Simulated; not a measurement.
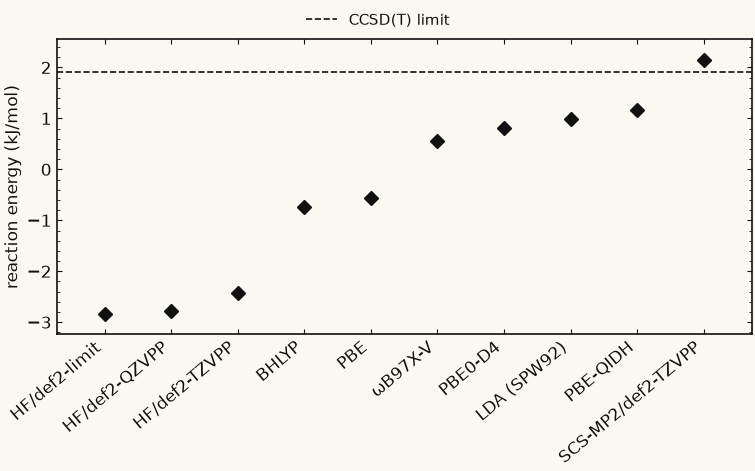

Electronic reaction energy of SiICl₃ (Cl[Si](Cl)(Cl)I) + SiNH₃BrF (N[SiH](F)Br) → SiICl₂F (F[Si](Cl)(Cl)I) + SiNH₃BrCl (N[SiH](Cl)Br) (SMILES in brackets) at several levels (functionals in def2-TZVPP unless a basis is named), isolated molecules at PBE0-D4 triple-zeta geometries, minima by their frequencies, no zero-point or thermal terms. The line is frozen-core CCSD(T) at the basis limit (MP2 extrapolated from triple and quadruple zeta, plus CCSD(T) less MP2 in a smaller set). PBE-QIDH holds a correlation term that converges slowly with the basis, so part of the distance to the limit is basis error. No dispersion term is added to BHLYP, PBE and PBE-QIDH. The distance of SCS-MP2/def2-TZVPP to the limit includes basis error. Core potentials past Kr.

Q: Which level comes closest to the line (CCSD(T) limit), and which misses most?

A: Closest SCS-MP2/def2-TZVPP (2.2 kJ/mol), against 1.9 kJ/mol; farthest HF/def2-limit (−2.8 kJ/mol).

Q: What range do the values span, the line included?

A: From −2.8 kJ/mol (HF/def2-limit) to 2.2 kJ/mol (SCS-MP2/def2-TZVPP).

Known limits of this run: no scalar relativity up to krypton; outer-core shells are correlated without core-valence functions, which makes the correlated values less sure; spin-orbit coupling is left out, and with I it can shift these values.
